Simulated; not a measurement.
**BF3H3N: density, localisation and related maps**

Input

```
crystal:
  periodic: [false, false, false]
  atoms:
    - { symbol: B, position_ang: [0.027145, 0.425925, -0.067066] }
    - { symbol: F, position_ang: [-0.124147, 0.540079, 1.231889] }
    - { symbol: F, position_ang: [1.20478, 0.563243, -0.600162] }
    - { symbol: F, position_ang: [-1.028633, 0.322149, -0.821398] }
    - { symbol: "N", position_ang: [0.109846, -2.159431, 0.835448] }
    - { symbol: H, position_ang: [-0.57219, -2.872257, 0.63851] }
    - { symbol: H, position_ang: [0.955191, -2.598971, 1.160843] }
    - { symbol: H, position_ang: [-0.248392, -1.560238, 1.589935] }
basis:
  gaussian: { orbitals: def2-SVP }
hamiltonian:
  xc: hf
relax:
  f_tol: 0.03
  max_steps: 50
output:
  orbitals: {}
```

Launched as:

```sh
dft run input.yaml --threads 1 --pin off --max-ram 2048MiB --backend cpu --events-out ev --progress --plain --runs-dir out
```

The fields are those of the run's last geometry, not of the input's.

Theory: RHF/def2-SVP.

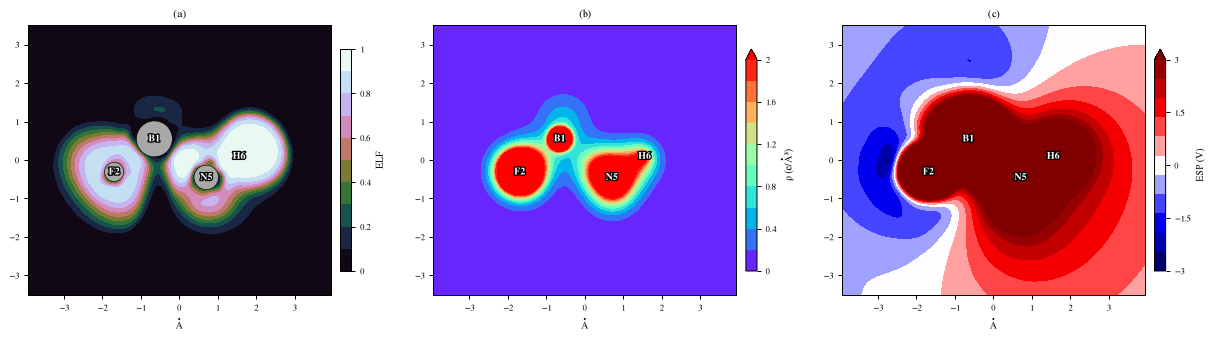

Figure 1. (a) ELF; (b) total electron density; (c) electrostatic potential on the plane of atoms F2, B1 and N5. Grey discs cover the atomic cores in the ELF map.

> What do the fields say about this system?

- The plane passes through B, F, N and H nuclei.
- B–F (1.35 Å): ρ at the midpoint is about 2 e/Å³; the ELF peaks at about 0.85 between the atoms; a shared but strongly polarised pair.
- B–N (1.68 Å): ρ is about 1.1 e/Å³ halfway; the ELF peaks at about 0.95 between the atoms; a shared but strongly polarised pair.
- N–H (1.01 Å): ρ is about 2.9 e/Å³ halfway; the ELF climbs to about 1 towards the hydrogen, as it does in any bond to H: an ordinary covalent bond to hydrogen.
- The ELF also peaks beside F2, away from the bonds: lone-pair regions.
- In this plane, outside the dense part of the molecule, the potential is most negative (−2.5 V) near F2.

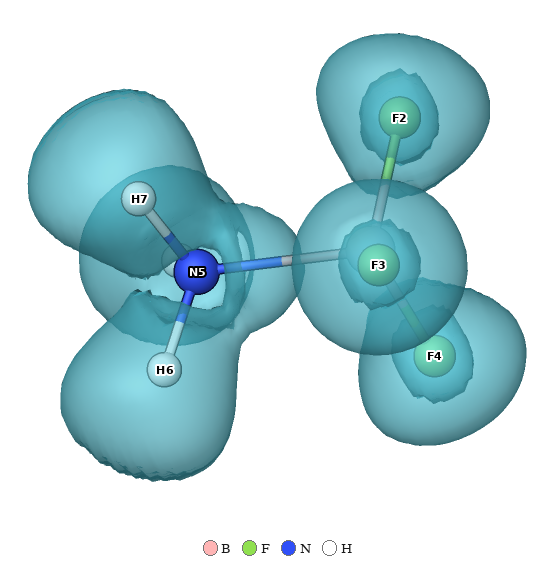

Figure 2. Isosurface of the electron localisation function at 0.75 (cyan), seen at an oblique angle. Only the valence region is drawn (cores and ρ < 0.01 e/Å³ removed).

> Where are the electrons localised?

At this value the surface marks out three regions on F in which the atom's valence shell and bonds are merged and one joined region spread over several atoms (H, N), in which their bonds and any lone pairs are merged.

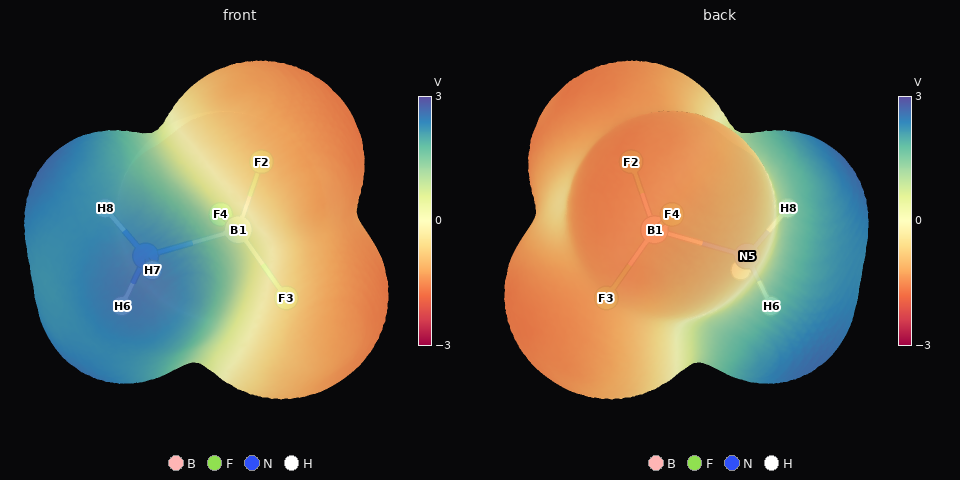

Figure 3. The molecular electrostatic potential painted on the density surface at 0.001 e/bohr³, seen from the front and from behind; the colour scale runs from red (negative) to blue (positive).

> Where is the surface potential most negative and most positive?

The most negative region (about −1.6 V) lies over F2, F3 and F4, the most positive (about +2.6 V) over H6, H7 and H8.

Time and hardware: the run behind this (8 atoms in its input) needed 9.9 s of wall time on one thread of AMD EPYC 9R45 (Zen 5), with a peak memory of 0.17 GiB. The host was shared, and the program was a development build.
